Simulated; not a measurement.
BN2H5Cl: several calculations on one system

## 1. Relaxation

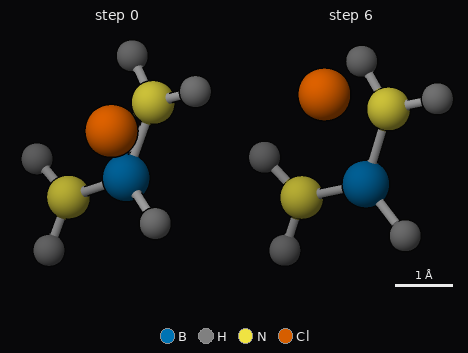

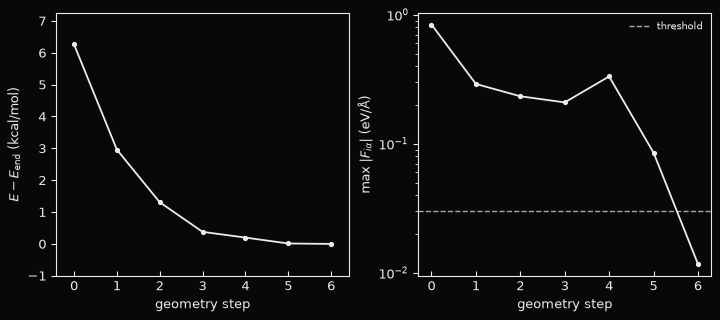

First and last geometry of a relaxation of BN$_{2}$H$_{5}$Cl (multiplicity 2), with the history of the run. Style: ball-and-stick. Shown from a free direction.

The run was meant to prepare an end point of a later path (reaction) calculation, from a guessed geometry; whether the relaxed structure still is that end point isn't judged here.

Method: UKS B3LYP/def2-SVP. Set-up: collinear spin; force threshold 0.03 eV/Å; at most 50 steps.

> What do the curves and the structures tell?

It converged. The largest move after the best rigid fit is that of the Cl atom, 0.75 Å. By element the largest moves are Cl 0.75 Å, H 0.58 Å, B 0.18 Å, N 0.18 Å. Near-neighbour distances that change, for instance: B–Cl 2.707 → 3.147 Å, Cl–N 2.577 → 2.528 Å, H–N 1.034 → 1.015 Å, B–N 1.431 → 1.444 Å. Among the angles between lasting bonds that change: B–N–H 119.3° → 121.9°, H–B–N 115.6° → 117.9°. Over 6 geometry steps the energy falls by 6.26 kcal/mol. The largest force component goes from 0.84 to 0.012 eV/Å. Cost: 24 s on 2 threads of Arm Neoverse V1 (shared host), peak memory 0.22 GiB.

Limits of the set-up: the start holds two separate molecules, 2.4 Å apart at their closest, whose relative position is a soft coordinate and is computed without a dispersion correction.

## 2. Relaxation

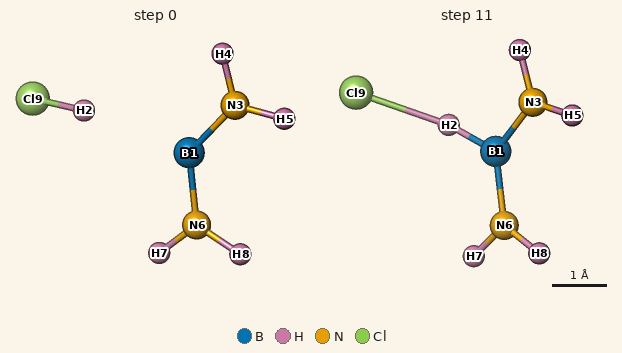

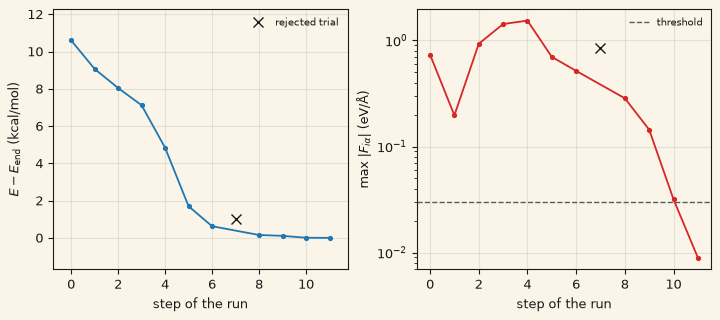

First and last geometry of a relaxation of BN2H5Cl (multiplicity 2), with the history of the run. Style: ball-and-stick. Shown at a tilt.

The run was meant to prepare an end point of a later path (reaction) calculation, from a guessed geometry; whether the relaxed structure still is that end point isn't judged here.

Computed with UKS B3LYP/def2-SVP. Settings: collinear spin; force threshold 0.03 eV/Å; at most 50 steps.

### Did the run converge, and what did it change?

It converged. Over 10 accepted moves (11 points after the start) the energy falls by 10.6 kcal/mol. The largest force component goes from 0.74 to 0.009 eV/Å. The line search rejected the trial step at point 7 of the run, counted from 0. H2 moves most after the best rigid fit: 1.05 Å. By element the largest moves are H 1.05 Å, Cl 0.92 Å, B 0.35 Å, N 0.32 Å. Some distances before and after: B1–H2 2.382 → 1.275 Å, H2–Cl9 1.348 → 1.843 Å, B1–N3 1.397 → 1.402 Å, N3–H5 1.018 → 1.013 Å. New bonds form, among them: B1–H2 (2.38 → 1.28 Å). Among the angles between lasting bonds that change: N3–B1–N6 131.0° → 128.6°. Cost: 35 s on 2 threads of Arm Neoverse V1, with other jobs on the host, peak memory 0.21 GiB.

```csv
step,"E − E(0), kcal/mol","largest force component, eV/Å",note
0,0.00,0.7358,
1,-1.53,0.1969,
2,-2.55,0.9307,
3,-3.48,1.4291,
4,-5.76,1.5403,
5,-8.90,0.7010,
6,-9.97,0.5171,
7,-9.57,0.8534,rejected
8,-10.44,0.2852,
9,-10.49,0.1443,
10,-10.59,0.0318,
11,-10.60,0.0090,
```

Limits of the set-up: the start holds two separate molecules, 2.4 Å apart at their closest, whose relative position is a soft coordinate and is computed without a dispersion correction.

## 3. Path

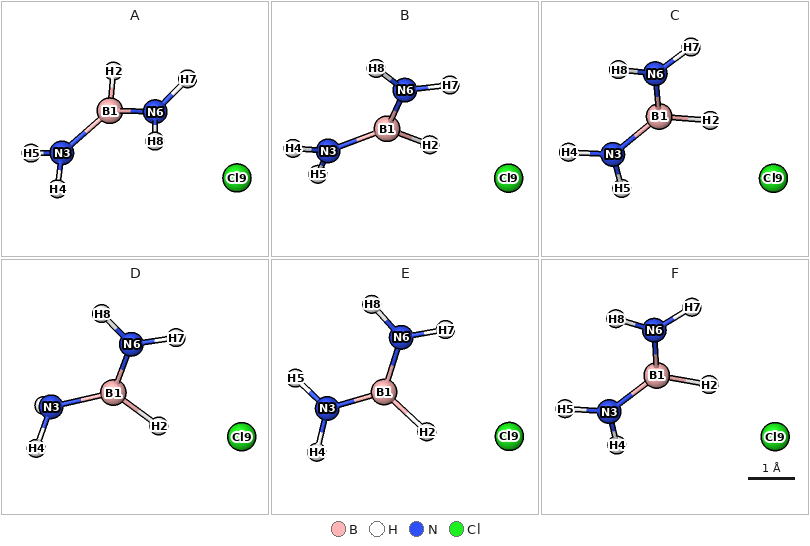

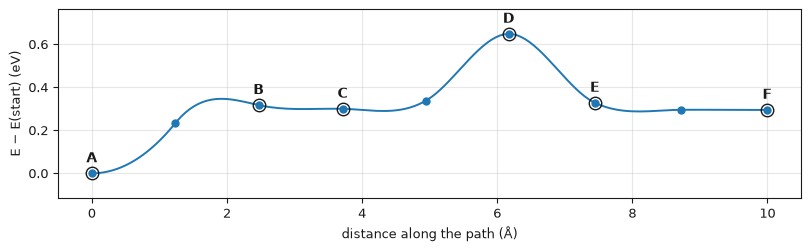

A nudged-elastic-band calculation for BN2H5Cl (multiplicity 2), made up at the start of BN₂H₅ and Cl. Images are numbered from 0 (start) to 8 (end). Frames A to F are images 0, 2, 3, 5, 6, 8. The picture is a ball-and-stick view, seen at a tilt.

Method: UKS B3LYP/def2-SVP. Set-up: 7 movable images; climbing image; force threshold 0.05 eV/Å; iteration limit 60; starting path through a guess of the saddle point.

Q: Describe the mechanism and the energy profile.

A: The path has more than one stage, and so few images may leave a stage unresolved. No bond forms or breaks between the ends. Bond angles that change up to the highest image, for instance: B1–N3–H4 124.5° → 113.9°, B1–N3–H5 121.6° → 113.8°. The energy climbs by 0.65 eV to image 5 and then falls by 0.35 eV, so the end point sits at +0.29 eV. The band converged in 18 iterations. The largest component of the band force went from 110 to 0.047 eV/Å. The climbing image converged on the top of the path. Its vibrational analysis gives one imaginary mode (325i cm⁻¹), as a transition state must have.

Limits of the set-up: the start holds two separate molecules, 2.5 Å apart at their closest, whose relative position is a soft coordinate and is computed without a dispersion correction.
